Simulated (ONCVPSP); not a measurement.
**Pseudopotential generation, with input and output: Ce**

- system: cerium (Ce, Z = 58), core [Kr] 4d10, reference valence 4f1 5s2 5p6 5d1 6s1.5 (an ion of charge +0.5), valence charge 12.
- method: ONCV potential, PBE, scalar-relativistic, made with ONCVPSP 4.0.1

## Input file
```
# ATOM AND REFERENCE CONFIGURATION
# atsym  z   nc   nv     iexc    psfile
  Ce 58.00    9    5        4      upf
#
#   n    l    f
    1    0    2.00
    2    0    2.00
    2    1    6.00
    3    0    2.00
    3    1    6.00
    3    2   10.00
    4    0    2.00
    4    1    6.00
    4    2   10.00
    4    3    1.00
    5    0    2.00
    5    1    6.00
    5    2    1.00
    6    0    1.50
#
# PSEUDOPOTENTIAL AND OPTIMIZATION
# lmax
    3
#
#   l,   rc,      ep,       ncon, nbas, qcut
    0    2.55    0.00    5    9    4.80
    1    1.75    0.00    4    8    3.70
    2    3.95    0.00    4    9    3.70
    3    1.25    0.00    3    8   12.30
#
# LOCAL POTENTIAL
# lloc, lpopt,  rc(5),   dvloc0
    3    5    1.25    0.00
#
# VANDERBILT-KLEINMAN-BYLANDER PROJECTORs
# l, nproj, debl
    0    2    2.60
    1    2    3.60
    2    1    0.80
    3    0    1.80
#
# MODEL CORE CHARGE
# icmod, fcfact, rcfact
    3    3.25    1.05
#
# LOG DERIVATIVE ANALYSIS
# epsh1, epsh2, depsh
   -3.00    5.00    0.02
#
# OUTPUT GRID
# rlmax, drl
    6.00    0.01
#
# TEST CONFIGURATIONS
# ncnf
    4
# nvcnf
#   n    l    f
    5
    4    3    1.00
    5    0    2.00
    5    1    6.00
    5    2    1.00
    6    0    2.00
#
    5
    4    3    1.00
    5    0    2.00
    5    1    6.00
    5    2    1.00
    6    0    1.00
#
    5
    4    3    1.00
    5    0    2.00
    5    1    6.00
    5    2    1.00
    6    0    0.00
#
    5
    4    3    1.00
    5    0    2.00
    5    1    6.00
    5    2    1.50
    6    0    1.50
#
```

Hardware: 1 CPU thread, shared host.

Launched with:
```bash
oncvpsp.x < Ce.dat > Ce.out
```

## The program's output (extracts)
```
ONCVPSP  (Optimized Norm-Conservinng Vanderbilt PSeudopotential)
scalar-relativistic version 4.0.1

#   n    l    f        energy (Ha)
    1    0    2.00    -1.4800454E+03
    2    0    2.00    -2.3706306E+02
    2    1    6.00    -2.1231603E+02
    3    0    2.00    -5.1129313E+01
    3    1    6.00    -4.3260034E+01
    3    2   10.00    -3.2085659E+01
    4    0    2.00    -1.0428592E+01
    4    1    6.00    -7.8600765E+00
    4    2   10.00    -4.1639528E+00
    4    3    1.00    -3.0124056E-01
    5    0    2.00    -1.5951947E+00
    5    1    6.00    -9.5692692E-01
    5    2    1.00    -2.0955541E-01
    6    0    1.50    -2.2229382E-01

Reference configufation results
  iterations    28
  all-electron total energy (Ha)   -8.86036670D+03

Begin loop to  construct optimized pseudo wave functions
and semi-local pseudopoentials for all angular momenta

Calculating optimized projector #   1

 for l=   0

    Fraction of norm inside rc  0.965023
    Optimizing pswf for qcut=   4.79 a_B^-1,  ecut=  11.49 Ha
    Residual kinetic energy error=  2.93D-05 Ha

    Energy error per electron        Cutoff
         Ha          eV             Ha
         0.01000     0.27211        6.50
         0.00100     0.02721        8.69
         0.00010     0.00272       10.76
         0.00001     0.00027       23.09

Calculating optimized projector #   2

 for l=   0

    Fraction of norm inside rc  0.092655
    Optimizing pswf for qcut=   4.79 a_B^-1,  ecut=  11.49 Ha
    Residual kinetic energy error=  2.12D-05 Ha

    Energy error per electron        Cutoff
         Ha          eV             Ha
         0.01000     0.27211        4.83
         0.00100     0.02721        8.13
         0.00010     0.00272       10.31
         0.00001     0.00027       14.51

   Wellstate for l =  1  n =  7
     eigenvalue =   2.6431
     asymptotic potential =   3.1431
     half-point radius =  3.1516

Calculating optimized projector #   1

 for l=   1

    Fraction of norm inside rc  0.537219
    Optimizing pswf for qcut=   3.71 a_B^-1,  ecut=   6.88 Ha
    Residual kinetic energy error=  1.34D-02 Ha

    Energy error per electron        Cutoff
         Ha          eV             Ha
         0.01000     0.27211        8.15
         0.00100     0.02721       55.05
         0.00010     0.00272       67.56
         0.00001     0.00027       88.11

Calculating optimized projector #   2

 for l=   1

    Fraction of norm inside rc  0.086307
    Optimizing pswf for qcut=   3.71 a_B^-1,  ecut=   6.88 Ha
    Residual kinetic energy error=  3.37D-02 Ha

    Energy error per electron        Cutoff
         Ha          eV             Ha
         0.01000     0.27211       10.82
         0.00100     0.02721       26.10
         0.00010     0.00272       62.88
         0.00001     0.00027       73.77

Calculating optimized projector #   1

 for l=   2

    Fraction of norm inside rc  0.842148
    Optimizing pswf for qcut=   3.70 a_B^-1,  ecut=   6.85 Ha
    Residual kinetic energy error=  1.36D-06 Ha

    Energy error per electron        Cutoff
         Ha          eV             Ha
         0.01000     0.27211        3.58
         0.00100     0.02721        4.69
         0.00010     0.00272        5.49
         0.00001     0.00027        6.45

Calculating optimized projector #   1

 for l=   3

    Fraction of norm inside rc  0.692344
    Optimizing pswf for qcut=  12.31 a_B^-1,  ecut=  75.75 Ha
    Residual kinetic energy error=  4.85D-05 Ha

    Energy error per electron        Cutoff
         Ha          eV             Ha
         0.01000     0.27211       58.10
         0.00100     0.02721       66.42
         0.00010     0.00272       73.59
         0.00001     0.00027      197.16

Construct Vanderbilt / Kleinmman-Bylander projectors

B matrix Hermiticity error, ll=   0
   1   2    9.9236E-05

  Orthonormal projector coefficients  1.8875E+01  8.3282E-01

B matrix Hermiticity error, ll=   1
   1   2   -3.8451E-04

  Orthonormal projector coefficients  1.7534E+01  1.7303E+00

Model core correction analysis
  based on d2Exc/dn_idn_j

d2excae - all-electron derivatives

   -1.855388D-02   -1.403046D-02   -1.088609D-02   -4.669754D-03
   -1.814600D-03
   -1.403009D-02   -2.634226D-02   -2.296149D-02   -9.738209D-03
   -1.947305D-03
   -1.088577D-02   -2.296149D-02   -2.294269D-02   -1.348158D-02
   -3.055523D-03
   -4.669509D-03   -9.737904D-03   -1.348134D-02   -1.891054D-02
   -1.510601D-02
   -1.814102D-03   -1.946526D-03   -3.053719D-03   -1.510101D-02
   -2.821860D-02

d2excps - pseudofunction derivatives with no core correction

   -8.418819D-02   -3.486434D-02   -2.021636D-02   -5.388152D-03
   -4.155903D-03
   -3.487375D-02   -3.111610D-02   -2.502578D-02   -9.516456D-03
   -2.606930D-03
   -2.022472D-02   -2.502613D-02   -2.430227D-02   -1.345350D-02
   -3.349769D-03
   -5.389279D-03   -9.516094D-03   -1.345309D-02   -2.006374D-02
   -1.540933D-02
   -4.156575D-03   -2.606093D-03   -3.348001D-03   -1.540431D-02
   -2.824847D-02

rms 2nd derivative error    1.469485E-02

rmatch, rhocmatch    1.1726    3.6932

Teter function model core charge with specified parameters

d2excps - pseudofunction derivatives with core correction

   -5.807138D-02   -2.656275D-02   -1.654405D-02   -4.942359D-03
   -3.223431D-03
   -2.656745D-02   -2.826935D-02   -2.403974D-02   -9.439274D-03
   -2.264702D-03
   -1.654663D-02   -2.403994D-02   -2.400844D-02   -1.347751D-02
   -3.213085D-03
   -4.942416D-03   -9.438883D-03   -1.347714D-02   -2.009128D-02
   -1.539031D-02
   -3.223586D-03   -2.264001D-03   -3.211309D-03   -1.538530D-02
   -2.821029D-02

rms 2nd derivative error    8.839041E-03

Pseudoatom total energy  -38.648338

Diagnostic tests using Vanderbilt-Kleinman-Bylander pseudopotentials
  1 or more projectors used as specified by nproj input data

   l    rcore       rmatch      e in        delta e   norm test  slope test

   0   2.5520513   2.6295371  -1.5951947   0.0000006   1.0001051   1.0000980
   0   2.5520513   2.6295371  -0.2222938   0.0000010   1.0000196   1.0000159

   1   1.7507197   1.8038754  -0.9569269  -0.0000049   1.0001277   1.0001536
   1   1.7507197   1.8038754   2.6430731   0.0000398   1.0003449   1.0003449

   2   3.9731959   4.0938307  -0.2095554  -0.0000002   0.9999991   1.0000015

   3   1.2523615   1.2903859  -0.3012406  -0.0000321   0.9999809   0.9998527

 Testing for bound ghosts
   n   l    E NL Schr. Eq   E Basis Diag.   E Cutoff

       0                      -12.681297     53.94  WARNING - GHOST(-)
   1   0       -1.595194       -1.594263     53.94
   2   0       -0.222293       -0.210922     53.94

       1                       -2.155040     98.48  WARNING - GHOST(-)
   2   1       -0.956932       -0.956317     98.48

       2                       -1.804496     21.87  WARNING - GHOST(-)
   3   2       -0.209556       -0.208708     21.87

 Testing for highly-localized positive-energy ghosts
       l    <radius>/rc     E Basis Diag.   E Cutoff

Test configuration 0

   n   l     f        eae           eps        diff
   1   0  2.0000-1480.04536949
   2   0  2.0000 -237.06306460
   2   1  6.0000 -212.31603483
   3   0  2.0000  -51.12931337
   3   1  6.0000  -43.26003372
   3   2 10.0000  -32.08565922
   4   0  2.0000  -10.42859186
   4   1  6.0000   -7.86007648
   4   2 10.0000   -4.16395284
   4   3  1.0000   -0.30124056   -0.30127270   -3.21D-05
   5   0  2.0000   -1.59519466   -1.59519402    6.45D-07
   5   1  6.0000   -0.95692692   -0.95693183   -4.90D-06
   5   2  1.0000   -0.20955541   -0.20955559   -1.75D-07
   6   0  1.5000   -0.22229382   -0.22229286    9.59D-07

    Total energies and differences
      AE_ref= -8.86036670D+03  AE_tst= -8.86036670D+03  dif=  0.00D+00
      PS_ref= -3.86483376D+01  PS_tst= -3.86483376D+01  dif= -7.11D-15
      PSP excitation error=  7.11D-15

Test configuration 1

   n   l     f        eae           eps        diff
   1   0  2.0000-1479.94110866
   2   0  2.0000 -236.95921040
   2   1  6.0000 -212.21215917
   3   0  2.0000  -51.02550606
   3   1  6.0000  -43.15622483
   3   2 10.0000  -31.98186178
   4   0  2.0000  -10.32482030
   4   1  6.0000   -7.75631720
   4   2 10.0000   -4.06023881
   4   3  1.0000   -0.19776557   -0.19704769    7.18D-04
   5   0  2.0000   -1.49165757   -1.49127996    3.78D-04
   5   1  6.0000   -0.85351103   -0.85333950    1.72D-04
   5   2  1.0000   -0.11241853   -0.11240367    1.49D-05
   6   0  2.0000   -0.13761889   -0.13759571    2.32D-05

    Total energies and differences
      AE_ref= -8.86036670D+03  AE_tst= -8.86045642D+03  dif= -8.97D-02
      PS_ref= -3.86483376D+01  PS_tst= -3.87380722D+01  dif= -8.97D-02
      PSP excitation error=  1.07D-05

Test configuration 2

   n   l     f        eae           eps        diff
   1   0  2.0000-1480.16007880
   2   0  2.0000 -237.17727305
   2   1  6.0000 -212.43027002
   3   0  2.0000  -51.24341272
   3   1  6.0000  -43.37413539
   3   2 10.0000  -32.19975493
   4   0  2.0000  -10.54259113
   4   1  6.0000   -7.97405561
   4   2 10.0000   -4.27786647
   4   3  1.0000   -0.41470364   -0.41569333   -9.90D-04
   5   0  2.0000   -1.70862914   -1.70912751   -4.98D-04
   5   1  6.0000   -1.06993806   -1.07018979   -2.52D-04
   5   2  1.0000   -0.31469321   -0.31468510    8.11D-06
   6   0  1.0000   -0.31201117   -0.31209551   -8.43D-05

    Total energies and differences
      AE_ref= -8.86036670D+03  AE_tst= -8.86023334D+03  dif=  1.33D-01
      PS_ref= -3.86483376D+01  PS_tst= -3.85149343D+01  dif=  1.33D-01
      PSP excitation error= -4.31D-05

Test configuration 3

   n   l     f        eae           eps        diff
   1   0  2.0000-1480.41747061
   2   0  2.0000 -237.43339831
   2   1  6.0000 -212.68646148
   3   0  2.0000  -51.49912321
   3   1  6.0000  -43.62985240
   3   2 10.0000  -32.45548012
   4   0  2.0000  -10.79787533
   4   1  6.0000   -8.22927087
   4   2 10.0000   -4.53288251
   4   3  1.0000   -0.66805954   -0.67169402   -3.63D-03
   5   0  2.0000   -1.96141576   -1.96335908   -1.94D-03
   5   1  6.0000   -1.32058656   -1.32162138   -1.03D-03
   5   2  1.0000   -0.54588356   -0.54565982    2.24D-04

    Total energies and differences
      AE_ref= -8.86036670D+03  AE_tst= -8.85982612D+03  dif=  5.41D-01
      PS_ref= -3.86483376D+01  PS_tst= -3.81073471D+01  dif=  5.41D-01
      PSP excitation error= -4.13D-04

Test configuration 4

   n   l     f        eae           eps        diff
   1   0  2.0000-1479.91033138
   2   0  2.0000 -236.92687057
   2   1  6.0000 -212.17988691
   3   0  2.0000  -50.99370830
   3   1  6.0000  -43.12442518
   3   2 10.0000  -31.94991060
   4   0  2.0000  -10.29322277
   4   1  6.0000   -7.72466776
   4   2 10.0000   -4.02841011
   4   3  1.0000   -0.16674202   -0.16888831   -2.15D-03
   5   0  2.0000   -1.46077477   -1.46181835   -1.04D-03
   5   1  6.0000   -0.82500509   -0.82543560   -4.31D-04
   5   2  1.5000   -0.09397352   -0.09426217   -2.89D-04
   6   0  1.5000   -0.12705597   -0.12696773    8.82D-05

    Total energies and differences
      AE_ref= -8.86036670D+03  AE_tst= -8.86044184D+03  dif= -7.51D-02
      PS_ref= -3.86483376D+01  PS_tst= -3.87235615D+01  dif= -7.52D-02
      PSP excitation error=  7.97D-05
```

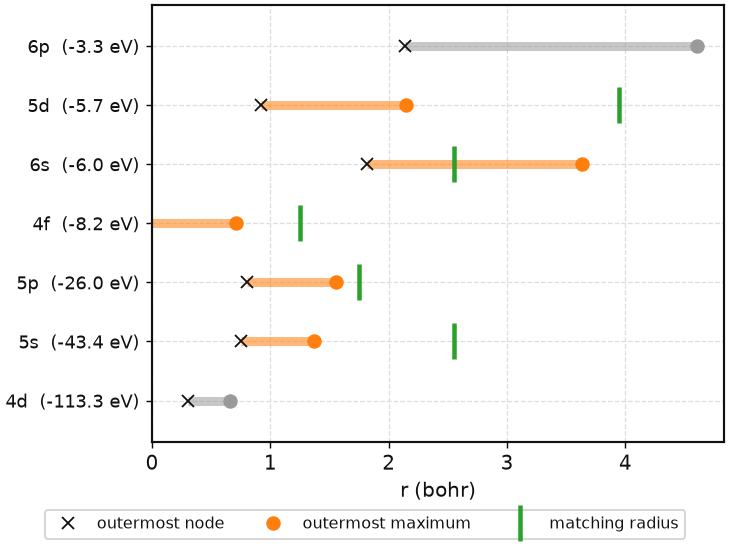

Fig. 1: Outer shells of the all-electron reference atom: each bar runs from the outermost node (or the nucleus) to the outermost maximum of u(r); the tick is the radius chosen for the pseudo-wave. Shells without a tick have no pseudo-wave of their own. Levels, nodes and maxima are from ld1.x, scalar-relativistic.

- Radii against the shells: 5s: 2.55 bohr, outside the maximum; 5p: 1.75 bohr, outside the maximum; 4f: 1.25 bohr, outside the maximum; 6s: 2.55 bohr, between node and maximum; 5d: 3.95 bohr, outside the maximum.

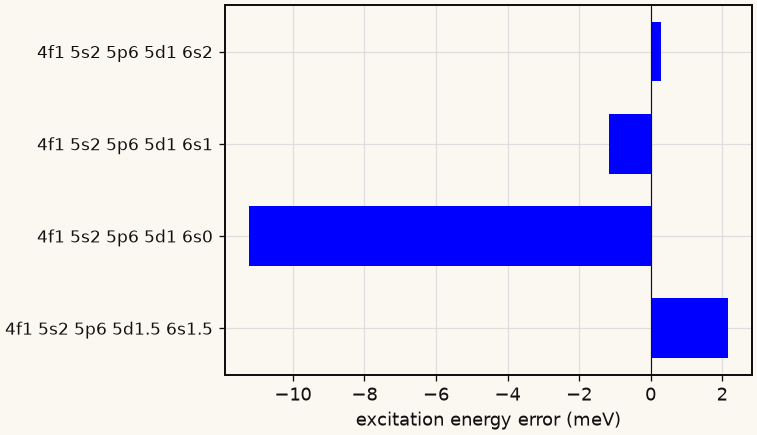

Fig. 2: Errors, all-electron minus pseudo, of the energies of valence configurations relative to the unpolarised reference 4f1 5s2 5p6 5d1 6s1.5.

- Worst configuration: 4f1 5s2 5p6 5d1 6s0 (charge +2): the error is -11 meV on an all-electron energy of +14.71 eV relative to the reference, or 0.076 %.
- Errors in meV: 4f1 5s2 5p6 5d1 6s2: +0.3; 4f1 5s2 5p6 5d1 6s1: -1.2; 4f1 5s2 5p6 5d1 6s0: -11; 4f1 5s2 5p6 5d1.5 6s1.5: +2.2.
- Configurations within 10 meV and within 50 meV: 3 and 4 of 4. The potential isn't sound: its ghost test gives GHOST(-) flagged for s at -345.1 eV, p at -58.6 eV, d at -49.1 eV; no localised positive-energy state flagged.

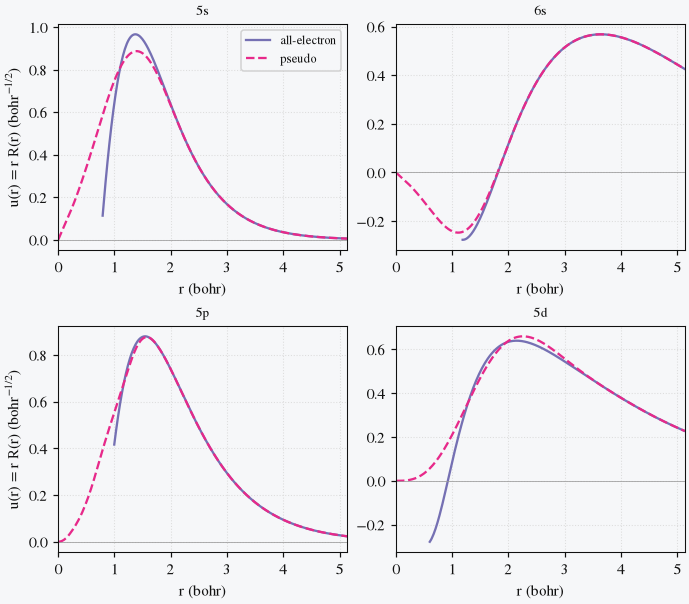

Fig. 3: Pseudo-waves (dashed) against the all-electron radial functions (solid). The innermost oscillations of some all-electron curves aren't drawn. Reference configuration 4f1 5s2 5p6 5d1 6s1.5.

- Matching radii: 5s at 2.55 bohr; 6s at 2.55 bohr; 5p at 1.75 bohr; 5d at 3.95 bohr. The curves merge smoothly, so the plot gives these only roughly.
- Nodes of the pseudo-waves: 5s has no node; 6s has a node at about 1.8 bohr; 5p has no node; 5d has no node. A node in 6s is expected, since a lower shell of the same l is also in the valence and the two must stay orthogonal.

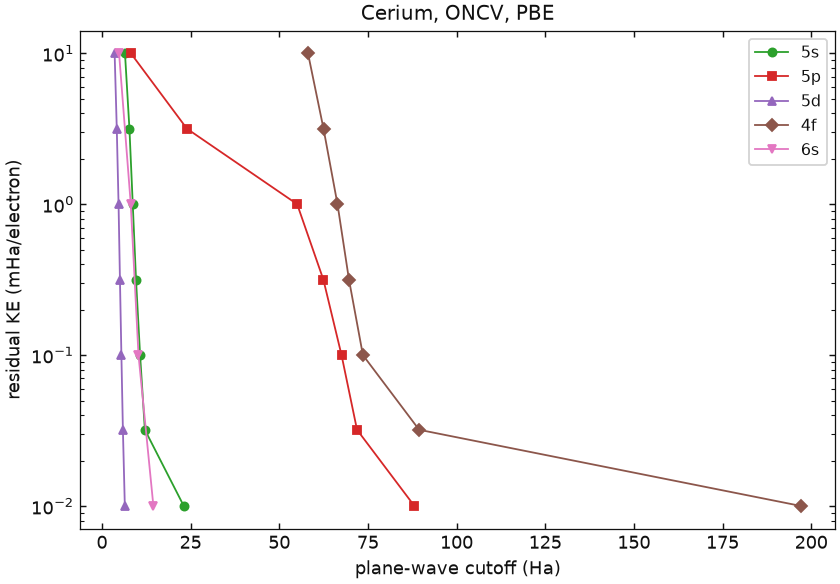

Fig. 4: Residual kinetic energy of the pseudo-waves (the first of each channel, and further valence shells) beyond the plane-wave cutoff, as the generator prints it.

- Cutoffs for the occupied states: 66 Ha for 1 mHa and 74 Ha for 0.1 mHa per electron. The first is set by 4f.
- Hardest wave at 1 mHa per electron: 4f, with rc = 1.25 bohr and qcut = 12.3 1/bohr. The optimisation minimises, but can't always remove, the kinetic energy above qcut²/2 = 75.6 Ha, and a larger rc would as a rule soften the wave at some cost in transferability.
- Cutoffs for 1 mHa per electron: 4f: 66 Ha; 5p: 55 Ha; 5s: 8.7 Ha; 6s: 8.1 Ha; 5d: 4.7 Ha.

## Summary

- outcome: generated, with a ghost state
- cutoffs needed: 66 Ha and 74 Ha (the cutoffs at which the residual kinetic energy of the hardest occupied pseudo-wave falls to 1 and 0.1 mHa per electron)
- ghost test: GHOST(-) flagged for s at -345.1 eV, p at -58.6 eV, d at -49.1 eV; no localised positive-energy state flagged
- largest excitation error: -11 meV (all-electron minus pseudo) for 4f1 5s2 5p6 5d1 6s0, out of 4 test configurations
- rms error of d²Exc/dni dnj: 14.69 mHa without and 8.84 mHa with the model core
- range over which the phases arctan(r R′/R) at the test radius agree within 0.05 rad (a looser test near the poles than one of phase shifts): s: up to about 3.1 Ha; p: from about -2.0 Ha upwards; f: between about -0.9 and 1.3 Ha; d: not judged, the stored energies step over a narrow level
- wall time: 7.1 s

## Remarks

The potential has a bound ghost state, so it can't be used as it stands.
